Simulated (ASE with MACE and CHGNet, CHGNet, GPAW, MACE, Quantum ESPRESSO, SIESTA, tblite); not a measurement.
## Running random wurtzite alloy of AlN and GaN (72 atoms) with machine-learned potentials

Aim: run random wurtzite alloy of AlN and GaN (72 atoms) in machine-learned potentials and see how near its forces come to a plane-wave reference.

Main program and level: ASE with MACE and CHGNet; the method is named at each step.

## 1. Starting point

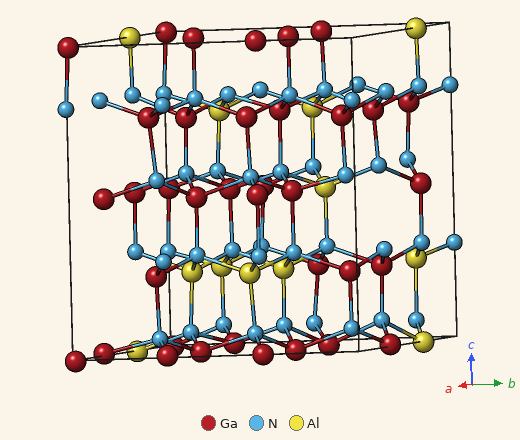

Start, viewed slightly off an axis; gallium red, nitrogen blue, aluminium yellow. Bonds to atoms that aren't drawn are left out. Some periodic images of atoms are drawn too.

The cell holds 72 atoms: 27 Ga, 36 N and 9 Al. Its edges and angles: a = 9.509 Å, b = 9.509 Å, c = 10.268 Å, α = 90.0°, β = 90.0°, γ = 120.0°. It derives from AlN (wurtzite), repeated 3×3×2. Wurtzite AlN, 3 x 3 x 2 conventional cells, 27 of 36 Al sites given to Ga at random (x = 0.750), lattice by Vegard's rule (a = 3.17 Å, c = 5.134 Å); not relaxed, displaced by a Gaussian of 0.02 Å. Then every atom was moved at random, 0.05 Å r.m.s. a Cartesian component.

The yardstick, on the same geometry:

* method: Kohn-Sham DFT, PBE, SSSP efficiency 1.3.0 pseudopotentials, plane waves (Quantum ESPRESSO 7.5); sssp-pbe-1.3.0-efficiency, cutoffs 70/560 Ry, Γ point
* r.m.s. force component: 1.455 eV/Å
* longest force: 5.461 eV/Å
* pressure: 8.054 GPa
* gap (highest filled to lowest empty level): 2.236 eV
* time: 28 min on 1 thread of Intel Xeon Platinum 8488C (Sapphire Rapids), shared host
* CPU time: 28 min

## 2. MACE MPA-0 medium potential

Method: machine-learned interatomic potential MACE MPA-0 medium, trained on PBE(+U) plane-wave data.

Input file run.py:

```python
import numpy as np
from ase.io import read
import mlip  # loads the published weights by name

atoms = read("structure.xyz")
atoms.calc = mlip.calc("mace-mpa-0-medium")
energy = atoms.get_potential_energy()
forces = atoms.get_forces()
print(f"energy {energy:.6f} eV")
print("forces (eV/A)")
for i, (a, f) in enumerate(zip(atoms, forces)):
    print(f"{i:4d} {a.symbol:2s} {f[0]:10.5f} {f[1]:10.5f} {f[2]:10.5f}")
stress = -atoms.get_stress(voigt=False) * 160.21766
print("stress (GPa, compression positive)")
for row in stress:
    print(" ".join(f"{x:10.4f}" for x in row))
```

Input file structure.xyz:

```xyz
72
Lattice="9.50940 0.00000 0.00000 -4.75470 8.23538 0.00000 0.00000 0.00000 10.26840" Properties=species:S:1:pos:R:3 pbc="T T T"
Ga -0.01612 0.09166 10.24335
N 0.00590 1.85741 0.66375
Al -0.05691 1.81911 2.58076
N 0.05729 0.01128 3.07097
Ga 0.02287 0.07815 5.14252
N -0.04717 1.75397 5.69742
Al -0.04313 1.86935 7.67481
N -4.72974 8.21487 8.22684
Ga 7.87255 2.70203 0.05843
N -1.64223 4.41589 0.61148
Ga -1.59306 4.62095 2.53547
N 7.93345 2.66587 3.13926
Ga -1.53410 2.80028 5.12681
N -1.50410 4.55120 5.74404
Al -1.63923 4.53061 7.68538
N 7.91634 2.74856 8.26011
Ga 6.29479 5.45734 10.26778
N -3.24366 7.38434 0.60594
Al -3.27780 7.41316 2.64298
N 6.32232 5.40406 3.21257
Ga 6.32232 5.40439 5.22487
N -3.23248 7.21576 5.86973
Ga -3.17029 7.32759 7.75839
N -3.11390 5.59075 8.33548
Al 3.25768 0.00568 10.24437
N 3.21860 1.86523 0.58571
Al 3.12859 1.92477 2.55909
N -1.64494 8.20623 3.22613
Ga -1.63994 8.22640 5.16716
N 3.24085 1.84135 5.78706
Ga 3.18484 1.86194 7.61196
N 3.14390 0.01334 8.35550
Ga 1.66167 2.80349 0.14283
N 1.56548 4.51933 0.71252
Al 1.59316 4.55095 2.57644
N 1.59753 2.79715 3.18094
Ga 1.46140 2.70252 5.18226
N 1.60172 4.54173 5.73511
Ga 1.51062 4.52279 7.76096
N 1.60386 2.77219 8.28044
Ga -0.02563 5.48237 10.24858
N -0.02354 7.34044 0.77629
Ga -0.11078 7.35568 2.57511
N 0.02116 5.51746 3.21853
Al 0.00266 5.49777 5.15433
N 0.00347 7.36927 5.84724
Ga 0.08059 7.25578 7.67070
N 0.11278 5.60368 8.33034
Ga 1.66491 8.22286 0.06603
N 6.36545 1.91613 0.53077
Ga 6.31771 1.81878 2.56772
N 1.62535 8.07990 3.18033
Ga 6.38865 0.08557 5.12280
N 6.29998 1.90978 5.71231
Ga 6.37505 1.70283 7.77944
N 6.32846 0.01573 8.34462
[... 12 atom lines left out ...]
Ga 3.28478 5.51976 5.20043
N 3.17771 7.35279 5.69639
Ga 3.14053 7.25282 7.64934
N 3.11110 5.45495 8.32182
```

Run with:

```bash
$ OMP_NUM_THREADS=1 python run.py > output.txt
```

The program printed:

```text
energy -458.443906 eV
forces (eV/A)
   0 Ga    0.31637   -0.69537   -0.66943
   1 N     0.11218    0.52557    0.29034
   2 Al    1.31605    0.09213   -0.63924
   3 N    -2.82802    1.90943    2.28576
   4 Ga    0.12337   -3.54255   -1.19302
   5 N    -0.06998    2.21903    2.20677
   6 Al    1.01647   -0.94493    0.47347
   7 N    -1.94244    1.89485    0.88043
   8 Ga    2.59251   -0.20783   -1.90283
   9 N     0.49217    3.47324    0.03924
  10 Ga    0.36470   -0.48093    0.53532
  11 N     0.02794    0.77715    0.67177
  12 Ga   -1.42537   -1.05485   -0.89925
  13 N    -0.09823    0.91049    1.42737
  14 Al    0.54029    1.14322    0.26691
  15 N     0.67712    0.28948    0.46269
  16 Ga    0.28307    1.11072    0.29282
  17 N     1.96399   -0.62461    1.02033
  18 Al    3.03171   -3.05208   -2.12729
  19 N    -0.74757    1.25525   -0.22022
  20 Ga    1.16292    0.97413   -1.49654
  21 N     0.55997    1.34025   -1.90368
  22 Ga    0.63543    0.84000   -0.12605
  23 N    -0.04962   -3.45973   -0.05653
[...]
64 Ga   -1.47058    1.29353    0.17820
  65 N     1.17400   -1.76657   -1.06981
  66 Ga    3.61940   -2.37924   -0.18794
  67 N    -0.06016   -1.01806   -0.10050
  68 Ga   -2.48019    0.17348   -1.76868
  69 N     0.07405    0.23264    0.67249
  70 Ga    0.55920    0.72768    0.25295
  71 N     0.69806    0.25119    0.00596
stress (GPa, compression positive)
    7.0359    -1.9008    -0.7174
   -1.9008     7.2257    -0.1989
   -0.7174    -0.1989     6.3611
```

Hardware: 1 thread of Intel Xeon Platinum 8488C (Sapphire Rapids), shared host.

Banners, paths, timers and routine set-up lines are dropped from the logs unmarked, and long logs keep their key lines alone; longer cuts are marked.

Against the reference:

- r.m.s. force component: 1.372 eV/Å
- r.m.s. difference of force components: 117.6 meV/Å
- longest difference of force vectors: 542.3 meV/Å
- force difference over r.m.s. force: 8.081 %
- slope of forces against the reference's: 0.9417
- correlation of force components: 0.9982
- pressure: 6.874 GPa
- pressure difference: -1.18 GPa

Length of the force difference by element (eV/Å):

```
element  atoms  mean  most
     Al      9  0.12  0.21
     Ga     27  0.24  0.54
      N     36  0.14  0.39
```

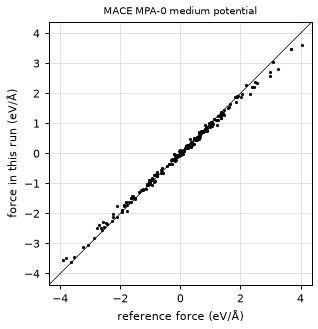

Force components against those of the reference; the line marks equality.

The surroundings of N52, which bears the longest force, nearest first, numbered as they follow in the input and with coordinates relative to it.

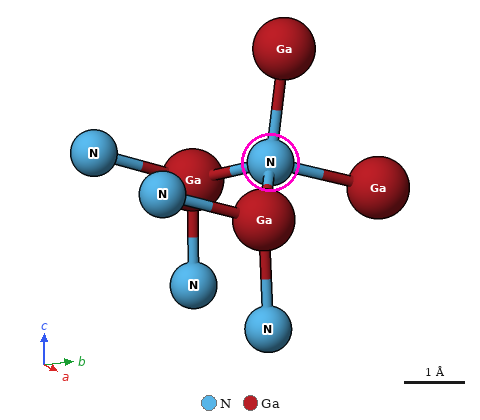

The atoms of the table, within 3.0 Å (arrows a, b, c point along x, y, z); some may hide others; the central atom is ringed.

```
atom      x      y      z  distance (Å)     Fx     Fy  Fz (eV/Å)
 N52   0.00   0.00   0.00          0.00  -3.49   3.49       1.26
Ga67   1.45  -0.70  -0.63          1.73   3.62  -2.38      -0.19
Ga53   0.01   0.24   1.94          1.96  -0.91  -0.73      -0.09
Ga43  -1.74  -0.72  -0.61          1.98   0.98  -0.81       1.87
Ga51  -0.06   1.97  -0.61          2.07   0.47  -0.94      -0.37
 N66   1.53  -0.65  -2.51          3.00   1.17  -1.77      -1.07
 N42  -1.65  -0.74  -2.40          3.01   0.10  -0.04      -3.60
 N44  -1.60  -2.56   0.04          3.02   0.05  -0.95       0.30
 N68   1.58  -2.58  -0.01          3.02  -0.06  -1.02      -0.10
```

Atoms are counted from 1 here, from 0 in the log.

Forces lie 8.1 % from the reference's.

## 3. MACE MP-0b3 medium potential

Method: machine-learned interatomic potential MACE MP-0b3 medium, trained on PBE(+U) plane-wave data.

Edit run.py of step 2 so:

```diff
@@ -5,3 +5,3 @@
 atoms = read("structure.xyz")
-atoms.calc = mlip.calc("mace-mpa-0-medium")
+atoms.calc = mlip.calc("mace-mp-0b3-medium")
 energy = atoms.get_potential_energy()
```

structure.xyz is that of step 2.

The program printed:

```text
energy -456.321451 eV
forces (eV/A)
   0 Ga    0.28343   -0.60756   -0.46544
   1 N     0.01282    0.38627    0.20616
   2 Al    1.22264    0.04261   -0.48608
   3 N    -2.66643    1.72844    1.98455
   4 Ga    0.11083   -2.85648   -0.94346
   5 N    -0.06598    1.78683    1.90803
   6 Al    0.87890   -0.81832    0.35604
   7 N    -1.52715    1.55923    0.73722
   8 Ga    2.16884   -0.13282   -1.64041
   9 N     0.40852    2.86080   -0.03167
  10 Ga    0.25399   -0.49854    0.58172
  11 N    -0.03677    0.63921    0.49458
  12 Ga   -1.16898   -0.87458   -0.68824
  13 N    -0.07477    0.88946    1.28775
  14 Al    0.49313    0.95268    0.24134
  15 N     0.53612    0.16338    0.32719
  16 Ga    0.22142    1.00495    0.30957
  17 N     1.76250   -0.50022    0.81177
  18 Al    2.86661   -2.74085   -1.76540
  19 N    -0.70671    1.18759   -0.34230
  20 Ga    1.11349    0.81421   -1.33132
  21 N     0.45510    1.09366   -1.56256
  22 Ga    0.41407    0.64886   -0.15137
  23 N    -0.03858   -2.81635   -0.08368
[...]
64 Ga   -1.23956    1.03822    0.20808
  65 N     1.03040   -1.45925   -0.94566
  66 Ga    3.17252   -2.07589   -0.08165
  67 N    -0.09218   -0.89071   -0.15220
  68 Ga   -2.20424    0.07443   -1.52990
  69 N     0.07013    0.11535    0.57179
  70 Ga    0.52038    0.65093    0.31140
  71 N     0.57383    0.16904   -0.01803
stress (GPa, compression positive)
    7.0771    -1.7080    -0.7517
   -1.7080     7.2680    -0.0847
   -0.7517    -0.0847     5.1064
```

Numbers from this run, and their distance from the reference:

| Property | Result |
| --- | --- |
| r.m.s. force component | 1.162 eV/Å |
| r.m.s. difference of force components | 309.1 meV/Å |
| longest difference of force vectors | 1233 meV/Å |
| force difference over r.m.s. force | 21.24 % |
| slope of forces against the reference's | 0.7966 |
| correlation of force components | 0.9971 |
| pressure | 6.484 GPa |
| pressure difference | -1.57 GPa |

Against the first run (8.1 %), the force difference from the reference is 21 %.

## 4. CHGNet r2SCAN potential

Method: machine-learned interatomic potential CHGNet r2SCAN, trained on r2SCAN plane-wave data.

Edit run.py of step 3 so:

```diff
@@ -5,3 +5,3 @@
 atoms = read("structure.xyz")
-atoms.calc = mlip.calc("mace-mp-0b3-medium")
+atoms.calc = mlip.calc("chgnet-r2scan")
 energy = atoms.get_potential_energy()
```

structure.xyz is that of step 3.

The program printed:

```text
CHGNet vr2scan initialized with 412,525 parameters
CHGNet will run on cpu
energy -757.870422 eV
forces (eV/A)
   0 Ga    0.37180   -0.44885   -0.22582
   1 N     0.03334    0.16254    0.20220
   2 Al    0.87721    0.01915   -0.51592
   3 N    -2.25391    1.53789    1.53836
   4 Ga    0.03656   -2.47127   -0.76568
   5 N    -0.06975    1.76055    1.62364
   6 Al    0.58845   -0.59556    0.14426
   7 N    -1.20723    1.30567    0.52128
   8 Ga    1.92112   -0.15719   -1.26878
   9 N     0.31410    2.44686    0.16789
  10 Ga    0.15254   -0.26296    0.30023
  11 N    -0.09788    0.47791    0.38748
  12 Ga   -0.79354   -0.54889   -0.53147
  13 N     0.01574    0.59065    0.97996
  14 Al    0.31071    0.66488    0.13187
  15 N     0.52549    0.22386    0.12969
  16 Ga    0.08400    0.67074    0.19711
  17 N     1.17849   -0.25807    0.65602
  18 Al    2.56934   -2.22925   -1.61725
  19 N    -0.51051    0.77318   -0.21829
  20 Ga    0.84457    0.74929   -0.96122
  21 N     0.40869    0.77705   -1.15307
  22 Ga    0.39528    0.54589   -0.11474
  23 N     0.13486   -2.31708   -0.05974
[...]
64 Ga   -0.97923    0.71477    0.09506
  65 N     0.89028   -1.10390   -0.62415
  66 Ga    2.53973   -1.73881   -0.15285
  67 N     0.07745   -0.75202   -0.12496
  68 Ga   -1.66701    0.17574   -1.23074
  69 N    -0.00034    0.07028    0.40768
  70 Ga    0.36530    0.41627    0.14301
  71 N     0.40920    0.17103    0.04135
stress (GPa, compression positive)
    1.9726    -1.2424    -0.7159
   -1.2424     2.1556    -0.1333
   -0.7159    -0.1333    -0.8042
```

Compared with the plane-wave run:

```yaml
r_m_s_force_component: 0.937 eV/Å
r_m_s_difference_of_force_components: 534.7 meV/Å
longest_difference_of_force_vectors: 1896 meV/Å
force_difference_over_r_m_s_force: 36.75 %
slope_of_forces_against_the_reference_s: 0.6399
correlation_of_force_components: 0.9935
pressure: 1.108 GPa
pressure_difference: -6.946 GPa
```

Against the first run (8.1 %), the force difference from the reference is 37 %; this potential was trained at another functional than the reference's, which explains only part of so large a difference.

## 5. Dynamics at 400 K (CHGNet 0.3.0 potential)

Method: machine-learned interatomic potential CHGNet 0.3.0, trained on PBE(+U) plane-wave data.

Input file run.py:

```python
import numpy as np
from ase.io import read
from ase import units
from ase.md.langevin import Langevin
from ase.md.velocitydistribution import MaxwellBoltzmannDistribution
import mlip  # loads the published weights by name

atoms = read("structure.xyz")
atoms.calc = mlip.calc("chgnet-0.3.0")
MaxwellBoltzmannDistribution(atoms, temperature_K=400, rng=np.random.default_rng(874))
dyn = Langevin(atoms, 1.0 * units.fs, temperature_K=400, friction=0.01 / units.fs, trajectory="path.traj", logfile="-", rng=np.random.default_rng(874 + 1000))
dyn.run(300)
print("finished")
```

structure.xyz is that of step 4.

Run with:

```bash
$ OMP_NUM_THREADS=2 python run.py > output.txt
```

The program printed:

```text
CHGNet v0.3.0 initialized with 412,525 parameters
CHGNet will run on cpu
Time[ps]      Etot[eV]     Epot[eV]     Ekin[eV]    T[K]
0.0000        -467.0880    -470.6205       3.5325   379.6
0.0010        -467.0991    -470.6853       3.5862   385.3
0.0020        -467.0788    -470.8286       3.7499   402.9
0.0030        -467.1023    -471.0275       3.9252   421.8
0.0040        -467.0129    -471.2604       4.2475   456.4
0.0050        -467.0536    -471.5042       4.4505   478.2
0.0060        -466.9923    -471.7427       4.7504   510.4
0.0070        -466.9971    -471.9551       4.9581   532.7
0.0080        -467.0612    -472.1346       5.0734   545.1
0.0090        -467.2014    -472.2878       5.0864   546.5
0.0100        -467.2730    -472.4067       5.1336   551.6
0.0110        -467.3395    -472.4912       5.1517   553.5
0.0120        -467.4271    -472.5408       5.1137   549.5
0.0130        -467.3852    -472.5735       5.1884   557.5
0.0140        -467.4430    -472.5840       5.1410   552.4
0.0150        -467.4979    -472.5849       5.0870   546.6
0.0160        -467.4385    -472.5819       5.1434   552.7
0.0170        -467.5996    -472.5664       4.9668   533.7
0.0180        -467.6120    -472.5411       4.9291   529.6
0.0190        -467.5910    -472.5110       4.9200   528.7
0.0200        -467.6417    -472.4608       4.8191   517.8
0.0210        -467.6041    -472.3969       4.7928   515.0
0.0220        -467.7424    -472.3282       4.5857   492.7
0.0230        -467.7585    -472.2541       4.4956   483.0
[...]
0.2930        -468.3092    -472.1011       3.7918   407.4
0.2940        -468.3572    -472.0663       3.7091   398.5
0.2950        -468.4770    -472.0312       3.5541   381.9
0.2960        -468.4207    -471.9848       3.5642   383.0
0.2970        -468.4416    -471.9351       3.4935   375.4
0.2980        -468.5285    -471.8845       3.3559   360.6
0.2990        -468.5788    -471.8302       3.2514   349.4
0.3000        -468.5091    -471.7894       3.2803   352.5
finished
```

Rows from the run:

```
time (fs)  T (K)  potential (meV/atom)
      0.0    380                   0.0
     20.0    518                 -25.6
     40.0    432                 -20.6
     60.0    436                 -24.1
     80.0    411                 -26.4
    100.0    427                 -23.7
    120.0    411                 -30.3
    140.0    370                 -26.6
    160.0    393                 -27.5
    180.0    374                 -28.4
    200.0    380                 -30.7
    220.0    401                 -35.4
    240.0    336                 -26.0
    260.0    416                 -33.6
    280.0    411                 -25.1
    300.0    352                 -16.2
```

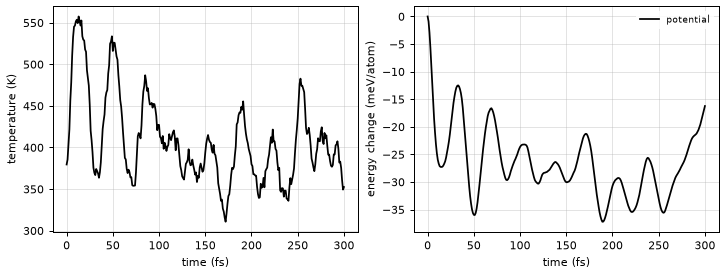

Temperature and energies against time.

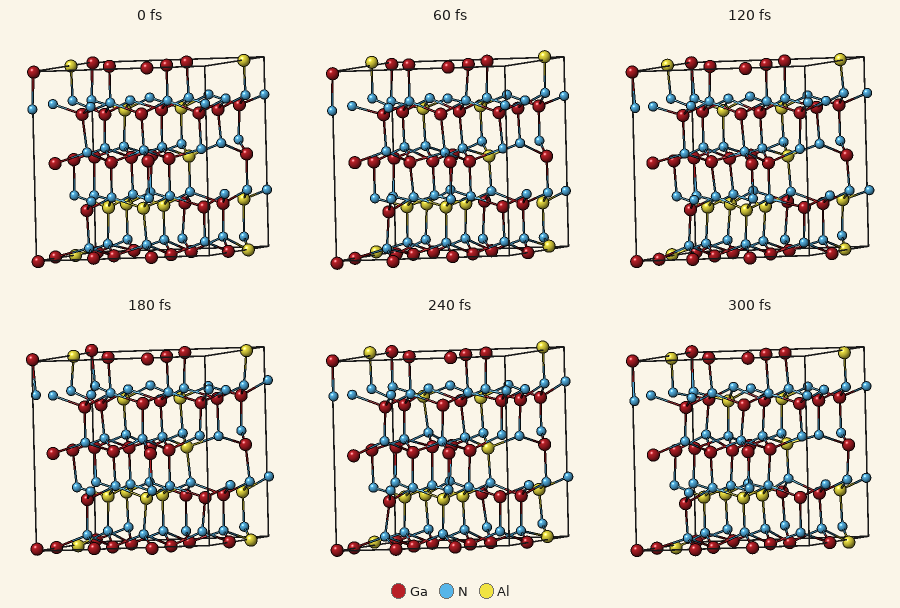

6 frames of the run. Bonds to atoms that aren't drawn are left out.

Mean square displacement from the first frame to the last: Ga 0.032 Å², N 0.030 Å², Al 0.029 Å².

(Part 1 of 2 ends here.)

[Also dropped from logs without a mark: logging warnings of Python, and SIESTA's first energy breakdown and zero terms.]

[Logs are printed without paths, hosts, clocks, repeated set-up lines and the standing remarks that a program may print on its own settings, such as how far it seeks lower states.]

[Hosts, paths, dates, database ids (printed as entryN), source tags and the programs' standing remarks are cut or masked in the printed files.]
